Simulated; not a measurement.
## The perfect armchair WSe2 nanoribbon (N = 9, bare edges)

What gap, if any, does the armchair WSe2 nanoribbon (N = 9, bare edges) have, and how does it change under strain?

Main program and level: unnamed code; DFT PBE, plane waves, PAW; relaxation of a wire's period, in the first sound run; inputs show where later runs differ.

**1. The starting structure**

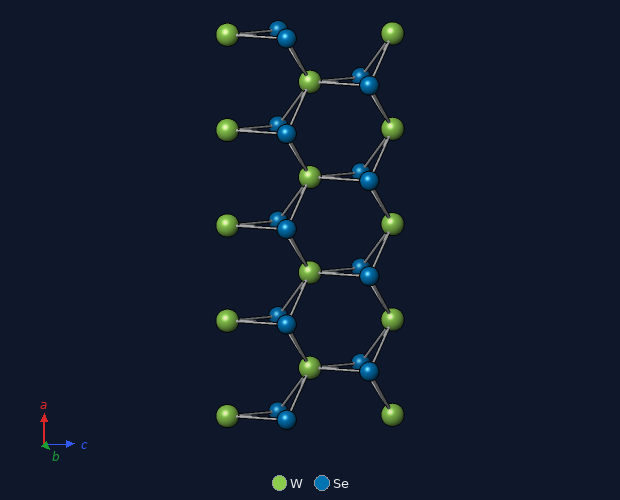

The starting structure, seen from the side, with the c axis across the page (tungsten green, selenium blue). Some periodic images of atoms are drawn too.

The cell holds 27 atoms: 9 W and 18 Se. Its edges and angles: a = 20.280 Å, b = 10.360 Å, c = 5.750 Å, α = 90.0°, β = 90.0°, γ = 90.0°. Vacuum lies along a and b. The structure's axis is c.

**2. The relaxed wire**

Band widths follow the bond lengths, so the wire is relaxed first. The atoms and the third cell vector are free; the box across stays fixed as vacuum. Moments are seeded so that a magnetic state can form if it lies lower. A Fermi-Dirac smearing is set since the result may be a metal. The pressure printed is a third of the stress's trace over the whole box, vacuum included; only the stress along the axis is relaxed.

The input, input.yaml:

```yaml
crystal:
  lattice:
    - [20.28, 0.0, 0.0]
    - [0.0, 10.36, 0.0]
    - [0.0, 0.0, 5.7504086811]
  atoms:
    - { symbol: W, position: [0.172583826, 0.5, 0.0], spin: 0.3 }
    - { symbol: W, position: [0.336291913, 0.5, 0.0] }
    - { symbol: W, position: [0.5, 0.5, 0.0] }
    - { symbol: W, position: [0.663708087, 0.5, 0.0] }
    - { symbol: W, position: [0.827416174, 0.5, 0.0], spin: 0.3 }
    - { symbol: Se, position: [0.172583826, 0.662162162, 0.333333333] }
    - { symbol: Se, position: [0.172583826, 0.337837838, 0.333333333] }
    - { symbol: Se, position: [0.336291913, 0.662162162, 0.333333333] }
    - { symbol: Se, position: [0.336291913, 0.337837838, 0.333333333] }
    - { symbol: Se, position: [0.5, 0.662162162, 0.333333333] }
    - { symbol: Se, position: [0.5, 0.337837838, 0.333333333] }
    - { symbol: Se, position: [0.663708087, 0.662162162, 0.333333333] }
    - { symbol: Se, position: [0.663708087, 0.337837838, 0.333333333] }
    - { symbol: Se, position: [0.827416174, 0.662162162, 0.333333333] }
    - { symbol: Se, position: [0.827416174, 0.337837838, 0.333333333] }
    - { symbol: W, position: [0.25443787, 0.5, 0.5] }
    - { symbol: W, position: [0.418145957, 0.5, 0.5] }
    - { symbol: W, position: [0.581854043, 0.5, 0.5] }
    - { symbol: W, position: [0.74556213, 0.5, 0.5] }
    - { symbol: Se, position: [0.25443787, 0.662162162, 0.833333333] }
    - { symbol: Se, position: [0.25443787, 0.337837838, 0.833333333] }
    - { symbol: Se, position: [0.418145957, 0.662162162, 0.833333333] }
    - { symbol: Se, position: [0.418145957, 0.337837838, 0.833333333] }
    - { symbol: Se, position: [0.581854043, 0.662162162, 0.833333333] }
    - { symbol: Se, position: [0.581854043, 0.337837838, 0.833333333] }
    - { symbol: Se, position: [0.74556213, 0.662162162, 0.833333333] }
    - { symbol: Se, position: [0.74556213, 0.337837838, 0.833333333] }
magnetization:
  spin_polarized: true
kpoints:
  mp_grid: { grid: [1, 1, 14] }
scf:
  occupations: { method: fermi_dirac, width: 0.05 }
hamiltonian:
  xc: pbe
relax:
  cell: { fix: [a, b, alpha, beta, gamma] }
  max_steps: 45
  f_tol: 0.03
```

Command:

```bash
dft run input.yaml --threads 4 --pin off --max-ram 16384MiB --backend cpu --events-out ev --progress --plain --runs-dir out
```

Numbers of over 12 decimals in the logs are rounded to 6 here.

The program printed:

```text
Engine: dft, aarch64-unknown-linux-gnu
Pseudopotentials: kind: paw
Pseudopotential: W, paw, valence charge 14, recommended cutoff 420 eV (normal), W.paw
Pseudopotential: Se, paw, valence charge 16, recommended cutoff 420 eV (normal), Se.paw
Functional definition: PBE
  parameter kappa = 0.804
  parameter beta = 0.066725
  exchange = pbe_x(kappa = kappa, mu = beta*pi^2/3)
  correlation = pbe_c(beta = beta)
Crystal: 27 atoms, lattice volume = 1208.165 Å³
Basis set: ecut = 420 eV, 23619 PW (Γ), exchange–correlation on 288×144×80 points (8 copies of the dense FFT grid, shifted against one another)
Bands: 249, of which v1, the nominal top of the filled ones, is band 207 counted from 1 (206 counted from 0)
Symmetry: 4 space group operations
Space group: Pmm2 (ITA 25), of the structure as read, at distance tolerance 1.1e-4 Å
Magnetic group: BNS 25.57 (UNI 155), of the structure as read, at distance tolerance 1.1e-4 Å
k-points: 8 of 14 (time reversal used)
Non-local potential: W, projectors of the file, l = 0: 3, l = 1: 2, l = 2: 2, l = 3: 1
Non-local potential: Se, projectors of the file, l = 0: 2, l = 1: 2, l = 2: 3, l = 3: 1
PAW form: soft (Blöchl's): semilocal exchange-correlation on the pseudo side does not see the compensation charge
PAW one-centre angular grid: W, 590 points (default); XC on 64 Gauss nodes
PAW one-centre angular grid: Se, 590 points (default); XC on 64 Gauss nodes
Initial density: superposition of atomic densities (neutral atoms: chi_scale 0, normalization atom)
Starting moments: Σ|m| = 0.6 μB on 2 of 27 sites
Initial wavefunctions: pseudopotential atomic-orbital guess
Functional: x = pbe(κ = 0.804, μ = 0.219515), c = pbe(β = 0.066725)
SCF iter   1: F=—  HF=-191916.871179 eV  |F-HF|=—  |Δ(HF+E_count)|=         —  Δρ=1.36e-2 (↑1.36e-2 ↓1.31e-2)  dr2=1.83e1  dr2_m=8.63e-3  M=0.037 μB ∫|m|=0.600 μB  β_m=0.30  ethr=3.10e-3  ⟨swp⟩=7.1  Hψ=14443  notcnv=0  defer=55
Mixer restart at iter 1: flushing history
preconditioner: auto → Resta (q_TF=auto, 2.282 Å⁻¹)  ε∞=3.7  [insulator: Δε(μ)=0.234 eV  Ē_g=8.286 eV  σ=0.050 eV  W_gap=0.82  n_scr=244 (ndim 8)  ℏωp=13.6 eV  f_vac=0.492  D(μ)=0.83/eV (n_scr^D=2)  ε∞_Penn≈3.7  vacuum switching on, ρ_ref=5.0e-3 e/Å³]
spin=Collinear: Resta preconditioning applied to the charge; magnetization (m = ρ↑ − ρ↓) channel mixes plain (no charge-response kernel on spin).
SCF iter   2: F=—  HF=-191913.998281 eV  |F-HF|=—  |Δ(HF+E_count)|=    2.87e0  Δρ=9.01e-3 (↑9.01e-3 ↓9.00e-3)  dr2=6.00e0  dr2_m=3.32e-3  M=0.130 μB ∫|m|=0.570 μB  β_m=0.47  ethr=3.10e-3  ⟨swp⟩=2.4  Hψ=5093  notcnv=0  defer=394
preconditioner: auto → LDOS  [metal: Δε(μ)=0.111 eV  Ē_g=8.151 eV  σ=0.050 eV  W_gap=0.50  n_scr=244 (ndim 8)  ℏωp=13.6 eV  f_vac=0.493  D(μ)=2.91/eV (n_scr^D=6)]
spin=Collinear: LDOS preconditioning applied to the charge; magnetization (m = ρ↑ − ρ↓) channel mixes plain (no charge-response kernel on spin).
SCF iter   3: F=—  HF=-191912.639503 eV  |F-HF|=—  |Δ(HF+E_count)|=    1.36e0  Δρ=3.41e-3 (↑3.41e-3 ↓3.40e-3)  dr2=8.36e-1  dr2_m=9.05e-4  M=0.196 μB ∫|m|=0.544 μB  β_m=0.48  ethr=1.45e-3  ⟨swp⟩=3.0  Hψ=5442  notcnv=0  defer=394
SCF iter   4: F=—  HF=-191912.712560 eV  |F-HF|=—  |Δ(HF+E_count)|=   7.31e-2  Δρ=2.10e-3 (↑2.10e-3 ↓2.09e-3)  dr2=6.42e-1  dr2_m=5.11e-4  M=0.194 μB ∫|m|=0.531 μB  β_m=0.43  ethr=2.02e-4  ⟨swp⟩=3.2  Hψ=6217  notcnv=0  defer=448
SCF iter   5: F=—  HF=-191912.690180 eV  |F-HF|=—  |Δ(HF+E_count)|=   2.24e-2  Δρ=9.70e-4 (↑9.52e-4 ↓9.70e-4)  dr2=7.25e-2  dr2_m=3.10e-4  M=0.189 μB ∫|m|=0.516 μB  β_m=0.44  ethr=1.55e-4  ⟨swp⟩=2.0  Hψ=5058  notcnv=0  defer=448
SCF iter   6: F=—  HF=-191912.707623 eV  |F-HF|=—  |Δ(HF+E_count)|=         —  Δρ=7.80e-4 (↑7.47e-4 ↓7.80e-4)  dr2=6.14e-2  dr2_m=9.58e-4  M=0.145 μB ∫|m|=0.414 μB  β_m=0.44  ethr=1.75e-5  ⟨swp⟩=2.0  Hψ=5234  notcnv=0  defer=448
SCF iter   7: F=—  HF=-191912.716240 eV  |F-HF|=—  |Δ(HF+E_count)|=   8.62e-3  Δρ=7.14e-4 (↑7.00e-4 ↓7.14e-4)  dr2=7.91e-2  dr2_m=3.65e-4  M=0.143 μB ∫|m|=0.398 μB  β_m=0.32  ethr=1.48e-5  ⟨swp⟩=2.0  Hψ=5746  notcnv=0  defer=448
SCF iter   8: F=—  HF=-191912.710567 eV  |F-HF|=—  |Δ(HF+E_count)|=   5.67e-3  Δρ=4.12e-4 (↑4.03e-4 ↓4.12e-4)  dr2=2.33e-2  dr2_m=2.62e-4  M=0.140 μB ∫|m|=0.387 μB  β_m=0.66  ethr=1.48e-5  ⟨swp⟩=1.0  Hψ=4022  notcnv=0  defer=448
SCF iter   9: F=—  HF=-191912.710077 eV  |F-HF|=—  |Δ(HF+E_count)|=   4.89e-4  Δρ=2.75e-4 (↑2.75e-4 ↓2.75e-4)  dr2=1.31e-2  dr2_m=9.38e-5  M=0.129 μB ∫|m|=0.357 μB  β_m=0.45  ethr=5.62e-6  ⟨swp⟩=2.0  Hψ=4898  notcnv=0  defer=448
SCF iter  10: F=—  HF=-191912.708880 eV  |F-HF|=—  |Δ(HF+E_count)|=   1.20e-3  Δρ=7.87e-5 (↑7.87e-5 ↓6.55e-5)  dr2=2.29e-4  dr2_m=3.90e-5  M=0.124 μB ∫|m|=0.341 μB  β_m=0.55  ethr=3.18e-6  ⟨swp⟩=2.0  Hψ=4848  notcnv=0  defer=448
SCF iter  11: F=—  HF=-191912.708912 eV  |F-HF|=—  |Δ(HF+E_count)|=   3.26e-5  Δρ=4.79e-5 (↑4.30e-5 ↓4.79e-5)  dr2=9.57e-5  dr2_m=1.65e-5  M=0.118 μB ∫|m|=0.320 μB  β_m=0.52  ethr=5.52e-8  ⟨swp⟩=2.4  Hψ=5495  notcnv=0  defer=448
SCF iter  12: F=—  HF=-191912.708940 eV  |F-HF|=—  |Δ(HF+E_count)|=   2.82e-5  Δρ=3.34e-5 (↑3.19e-5 ↓3.34e-5)  dr2=9.09e-6  dr2_m=1.02e-5  M=0.113 μB ∫|m|=0.305 μB  β_m=0.74  ethr=2.31e-8  ⟨swp⟩=2.0  Hψ=5048  notcnv=0  defer=448
SCF iter  13: F=—  HF=-191912.708972 eV  |F-HF|=—  |Δ(HF+E_count)|=   3.13e-5  Δρ=3.13e-5 (↑3.13e-5 ↓2.77e-5)  dr2=8.99e-6  dr2_m=8.84e-6  M=0.107 μB ∫|m|=0.288 μB  β_m=0.87  ethr=2.20e-9  ⟨swp⟩=3.0  Hψ=7772  notcnv=0  defer=448
SCF iter  14: F=—  HF=-191912.709007 eV  |F-HF|=—  |Δ(HF+E_count)|=   3.55e-5  Δρ=2.73e-5 (↑2.73e-5 ↓2.58e-5)  dr2=2.06e-5  dr2_m=6.50e-6  M=0.098 μB ∫|m|=0.265 μB  β_m=0.75  ethr=2.17e-9  ⟨swp⟩=3.0  Hψ=8036  notcnv=0  defer=448
SCF iter  15: F=—  HF=-191912.709054 eV  |F-HF|=—  |Δ(HF+E_count)|=   4.64e-5  Δρ=2.88e-5 (↑2.88e-5 ↓2.65e-5)  dr2=6.53e-5  dr2_m=4.60e-6  M=0.086 μB ∫|m|=0.233 μB  β_m=0.25  ethr=2.17e-9  ⟨swp⟩=3.0  Hψ=8772  notcnv=0  defer=448  recentre
SCF iter  16: F=—  HF=-191912.709046 eV  |F-HF|=—  |Δ(HF+E_count)|=   7.96e-6  Δρ=2.16e-5 (↑2.16e-5 ↓2.09e-5)  dr2=2.98e-6  dr2_m=4.77e-6  M=0.087 μB ∫|m|=0.236 μB  β_m=0.50  ethr=2.17e-9  ⟨swp⟩=2.0  Hψ=5760  notcnv=0  defer=448
SCF iter  17: F=—  HF=-191912.709107 eV  |F-HF|=—  |Δ(HF+E_count)|=   6.14e-5  Δρ=1.63e-5 (↑1.62e-5 ↓1.63e-5)  dr2=2.01e-6  dr2_m=2.74e-6  M=0.065 μB ∫|m|=0.174 μB  β_m=0.69  ethr=7.20e-10  ⟨swp⟩=4.0  Hψ=9805  notcnv=0  defer=445
[...]
SCF iter   5: F=—  HF=-191914.394099 eV  |F-HF|=—  |Δ(HF+E_count)|=   5.00e-8  Δρ=2.34e-7 (↑1.93e-7 ↓2.34e-7)  dr2=2.72e-9  dr2_m=4.82e-11  M=0.000 μB ∫|m|=0.000 μB  β_m=0.52  ethr=4.35e-12  ⟨swp⟩=2.0  Hψ=4988  notcnv=0
SCF iter   6: F=—  HF=-191914.394099 eV  |F-HF|=—  |Δ(HF+E_count)|=   2.04e-9  Δρ=1.15e-7 (↑7.42e-8 ↓1.15e-7)  dr2=7.46e-10  dr2_m=2.46e-11  M=0.000 μB ∫|m|=0.000 μB  β_m=0.70  ethr=1.00e-12  ⟨swp⟩=2.0  Hψ=5258  notcnv=0
SCF iter   7: F=—  HF=-191914.394099 eV  |F-HF|=—  |Δ(HF+E_count)|=  6.69e-10  Δρ=7.92e-8 (↑7.43e-8 ↓7.92e-8)  dr2=2.36e-9  dr2_m=6.94e-12  M=0.000 μB ∫|m|=0.000 μB  β_m=0.51  ethr=1.00e-12  ⟨swp⟩=2.0  Hψ=4922  notcnv=0  recentre
SCF iter   8: F=-191914.394099 eV  HF=-191914.394099 eV  |F-HF|=2.33e-10  |Δ(HF+E_count)|=  2.62e-10  Δρ=5.22e-8 (↑5.22e-8 ↓2.77e-8)  dr2=1.86e-10  dr2_m=2.87e-12  M=0.000 μB ∫|m|=0.000 μB  ethr=1.00e-12  ⟨swp⟩=3.0  Hψ=12264  notcnv=0
the starting moments were not kept: the SCF closed with an absolute magnetisation of 1.8e-5 μB, where they sum to 0.6 μB in size (2 sites). That is at most 0.1 of that sum. Measured as dr2_m measures the in/out step, that magnetisation stands 9.3e-12 eV from none, at or under the dr2_threshold of 2.7e-10 eV: it is no larger than a step whose dr2_m would equal this threshold.
SCF 9 converged in 8 iterations: F = -191914.394099 eV  dr2 = 1.86e-10
  greatest PAW one-centre occupation: 1.000 electrons in one spin orbital (limit 2), on the Se atom at site 25 (counted from 0), in its partial waves of l = 2
relax step   9: F+E_penalty+E_count = -191914.39409941 eV  Δ(F+E_penalty+E_count) = +5.971e-4 eV  max|allowed force component| = 2.756e-2 eV/Å  Δτ_max = 0.0000 Å  P = +0.004 GPa  Ω = 1200.678 Å³  fix = [a, b, alpha, beta, gamma]  reactions: a -0.044, b +0.048 GPa  stress off target by 8.59e-3 GPa on what of the cell is left free  SCF on the basis re-selected at this cell (its energy is not comparable with the rows above)  (8 SCF iters)
basis re-selected at this cell: Δ(F+E_penalty+E_count) = +5.971e-4 eV, ΔP = +0.000 GPa vs the last step (what re-selecting the basis moved, of the pressure what is left beyond the Pulay correction that the steps carried, after the strain that the cell walked since its last selection, with what the two solves' SCF thresholds leave and, on support functions, any second-order correction that the steps lacked; it is no m [...]
SCF converged after 8 iterations
Magnetization: 0.0000 μB (207.0000 up, 207.0000 down)
Absolute magnetization: 0.0000 μB (∫|ρ↑−ρ↓|, with the PAW one-centre terms)
Spin contamination: 0.0000 ħ² per cell (⟨S²⟩ above its minimum at these occupations)
Per-site moments (μB) at R_I (Å): [(2.3442137287787292e-6, 1.010823), (-6.833648014532034e-7, 1.052822), (3.6859970433742707e-8, 1.050366), (-6.833648014287307e-7, 1.052822), (2.3442137287979717e-6, 1.010823), (-5.594876256873954e-7, 1.010823), (-5.594876253563502e-7, 1.010823), (6.234808595391497e-8, 1.052435), (6.234808596750787e-8, 1.052435), (1.5798327000024596e-8, 1.049790), (1.5798327097138127e-8, 1.049790), (6 [...]
Free energy (F): -191914.394099 eV
Harris-Foulkes:  -191914.394099 eV  (|F-HF|=2.33e-10)
Internal energy: -191914.387812 eV  (E = F + TS)
E sigma→0 (E₀):  -191914.390956 eV
Entropy (-TS):   -0.006287 eV (-0.233 meV/atom)
Fermi energy:    3.211119 eV
--- Per-component energies (eV) ---
  E_band       = -11545.791399
  E_kinetic    = 6178.209092
  E_local      = -180038.849918  (includes V_loc(G=0)·N_el)
  E_nonlocal   = -10706.891402
  E_hartree    = 87061.094476
  E_xc         = -4272.030675
  E_vxc        = -3907.829512  (∫ρ·V_xc dr)
  E_paw        = -111470.399181  (= ΣΔE_a)
  E_vpaw       = 2807.393234  (= ΣTr[D̂ρ^β])
  E_aug_tail   = -0.011140  (compensation charges beyond the density's cutoff)
  E_ewald      = 21334.490937
  E_smearing   = -0.006287  (= −TS)
  E_closure    = 0.000000  (closes the sum)
  Σ components = -191914.394099   (vs F -191914.394099, Δ=0.00e0)
--- Forces (eV/Å), atoms counted from 1 ---
  atom   1  W      0.01505934     0.00000000     0.01271960
  atom   2  W     -0.02367484     0.00000000    -0.00060982
  atom   3  W      0.00000000     0.00000000     0.00889896
  atom   4  W      0.02367484     0.00000000    -0.00060982
  atom   5  W     -0.01505934     0.00000000     0.01271960
  atom   6  Se     0.00280535    -0.01418549     0.00013054
  atom   7  Se     0.00280535     0.01418549     0.00013054
  atom   8  Se    -0.01175373     0.00272411    -0.00569113
  atom   9  Se    -0.01175373    -0.00272411    -0.00569113
  atom  10  Se     0.00000000     0.00588874    -0.00025385
  atom  11  Se     0.00000000    -0.00588874    -0.00025385
  atom  12  Se     0.01175373     0.00272411    -0.00569113
  atom  13  Se     0.01175373    -0.00272411    -0.00569113
  atom  14  Se    -0.00280535    -0.01418549     0.00013054
  atom  15  Se    -0.00280535     0.01418549     0.00013054
  atom  16  W      0.02755785     0.00000000    -0.01937580
  atom  17  W      0.00462686     0.00000000     0.01121700
  atom  18  W     -0.00462686     0.00000000     0.01121700
  atom  19  W     -0.02755785     0.00000000    -0.01937580
  atom  20  Se     0.00678831    -0.01105784     0.00840914
  atom  21  Se     0.00678831     0.01105784     0.00840914
  atom  22  Se    -0.00822492    -0.00230936    -0.00692013
  atom  23  Se    -0.00822492     0.00230936    -0.00692013
  atom  24  Se     0.00822492    -0.00230936    -0.00692013
  atom  25  Se     0.00822492     0.00230936    -0.00692013
  atom  26  Se    -0.00678831    -0.01105784     0.00840914
  atom  27  Se    -0.00678831     0.01105784     0.00840914
  max |Σ_I F_I| component: 6.92e-6 eV/Å
--- Stress (GPa, compression-positive) ---
       -0.044261       0.000000       0.000000
        0.000000       0.047637       0.000000
        0.000000       0.000000       0.008589
  P = ⅓ Tr σ = 0.0040 GPa (0.040 kbar)
--- Relaxed structure (8 steps of the walk, 8 accepted, 1 SCFs on fresh bases) ---
  F+E_penalty+E_count = -191914.39409941 eV   max|allowed force component| = 2.756e-2 eV/Å   (the final SCF, on the basis selected at the relaxed cell)
  cell:  # Å, volume = 1200.6783 Å³
    - [20.28, 0.0, 0.0]
    - [0.0, 10.36, 0.0]
    - [0.0, 0.0, 5.714773]
  atoms:
    - { symbol: W, position: [0.197159, 0.5, 0.030078] }
    - { symbol: W, position: [0.334178, 0.5, -0.014608] }
    - { symbol: W, position: [0.5, 0.5, 0.000324838] }
    - { symbol: W, position: [0.665822, 0.5, -0.014608] }
    - { symbol: W, position: [0.802841, 0.5, 0.030078] }
    - { symbol: Se, position: [0.167633, 0.660953, 0.326307] }
    - { symbol: Se, position: [0.167633, 0.339047, 0.326307] }
    - { symbol: Se, position: [0.334050, 0.654730, 0.333497] }
    - { symbol: Se, position: [0.334050, 0.345270, 0.333497] }
    - { symbol: Se, position: [0.5, 0.663353, 0.333249] }
    - { symbol: Se, position: [0.5, 0.336647, 0.333249] }
    - { symbol: Se, position: [0.665950, 0.654730, 0.333497] }
    - { symbol: Se, position: [0.665950, 0.345270, 0.333497] }
    - { symbol: Se, position: [0.832367, 0.660953, 0.326307] }
    - { symbol: Se, position: [0.832367, 0.339047, 0.326307] }
    - { symbol: W, position: [0.248461, 0.5, 0.522673] }
    - { symbol: W, position: [0.419441, 0.5, 0.503230] }
    - { symbol: W, position: [0.580559, 0.5, 0.503230] }
    - { symbol: W, position: [0.751539, 0.5, 0.522673] }
    - { symbol: Se, position: [0.254667, 0.679271, 0.818551] }
    - { symbol: Se, position: [0.254667, 0.320729, 0.818551] }
    - { symbol: Se, position: [0.418223, 0.663327, 0.834253] }
    - { symbol: Se, position: [0.418223, 0.336673, 0.834253] }
    - { symbol: Se, position: [0.581777, 0.663327, 0.834253] }
    - { symbol: Se, position: [0.581777, 0.336673, 0.834253] }
    - { symbol: Se, position: [0.745333, 0.679271, 0.818551] }
    - { symbol: Se, position: [0.745333, 0.320729, 0.818551] }
```

Run time: 48 min. Hardware: 4 threads of Arm Neoverse V1, shared host; peak memory 6.6 GiB; 3.2 h of CPU time.

Step by step:

| step | energy less that of the first step (eV) | largest force component (eV/Å) | pressure (GPa) | volume (Å³) |
| --- | --- | --- | --- | --- |
| 1 | 0.0000 | 2.2676 | -0.98 | 1208.17 |
| 2 | -0.9964 | 0.6132 | 0.20 | 1197.98 |
| 3 | -1.5364 | 0.3710 | 0.29 | 1193.26 |
| 4 | -1.5804 | 0.4426 | -0.13 | 1207.20 |
| 5 | -1.6746 | 0.1455 | -0.03 | 1202.10 |
| 6 | -1.6774 | 0.1136 | -0.01 | 1201.76 |
| 7 | -1.6809 | 0.1678 | 0.03 | 1202.51 |
| 8 | -1.6855 | 0.0275 | 0.00 | 1200.68 |
| 9* | -1.6849 | 0.0276 | 0.00 | 1200.68 |

Relaxation steps marked * repeat the geometry before them on a plane-wave basis chosen anew for their cell, so energy and pressure can jump there.

Forces are held to the 4 operations that the run works with; a distortion that breaks them can't arise in this run.

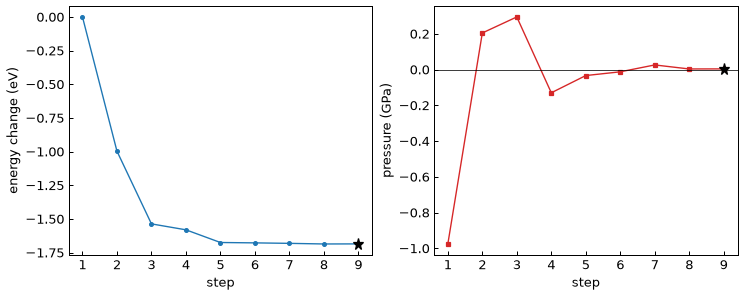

Energy and pressure along the relaxation. Stars mark steps on a basis chosen anew.

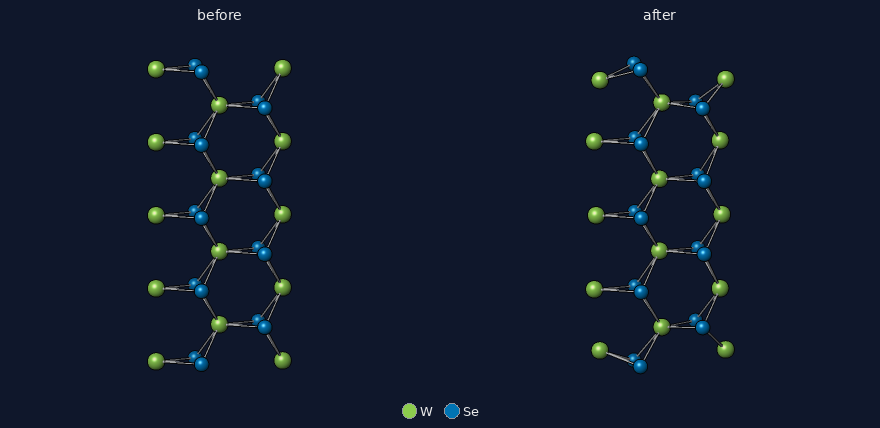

The structure before and after the relaxation, drawn at the same scale.

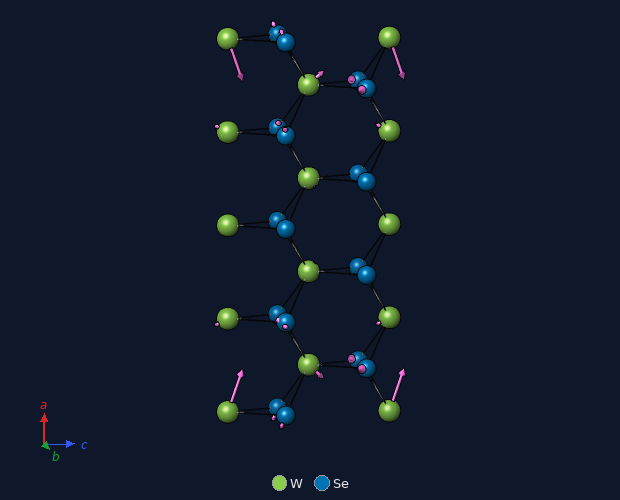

Displacements in the relaxation, exaggerated, measured against the changing cell; the longest in the cell stands for 0.53 Å. Some periodic images of atoms are drawn too.

| cell as run | before | after | change |
| --- | --- | --- | --- |
| c (Å) | 5.750 | 5.715 | -0.6 % |

The atoms that moved most (Å, along periodic axes as changes of fractional coordinates times the final cell, across vacuum about the mean position):

| atom | dx | dy | dz | length |
| --- | --- | --- | --- | --- |
| W1 | 0.498 | 0.000 | 0.172 | 0.527 |
| W5 | -0.498 | 0.000 | 0.172 | 0.527 |
| Se27 | -0.005 | -0.177 | -0.084 | 0.196 |
| Se21 | 0.005 | -0.177 | -0.084 | 0.196 |
| Se26 | -0.005 | 0.177 | -0.084 | 0.196 |
| Se20 | 0.005 | 0.177 | -0.084 | 0.196 |
| W16 | -0.121 | 0.000 | 0.130 | 0.177 |
| W19 | 0.121 | 0.000 | 0.130 | 0.177 |

This step gave:

```yaml
energy_at_zero_smearing: -191914.3910 eV
cell_length_along_the_wire: 5.715 Å
```

The cell's length comes to 5.715 Å with no moment.

(Part 1 of 3 ends here.)

[Logs are printed without paths, hosts, clocks, repeated set-up lines and the standing remarks that a program may print on its own settings, such as how far it seeks lower states.]

[Hosts, paths, dates, database ids (printed as entryN), source tags and the programs' standing remarks are cut or masked in the printed files.]
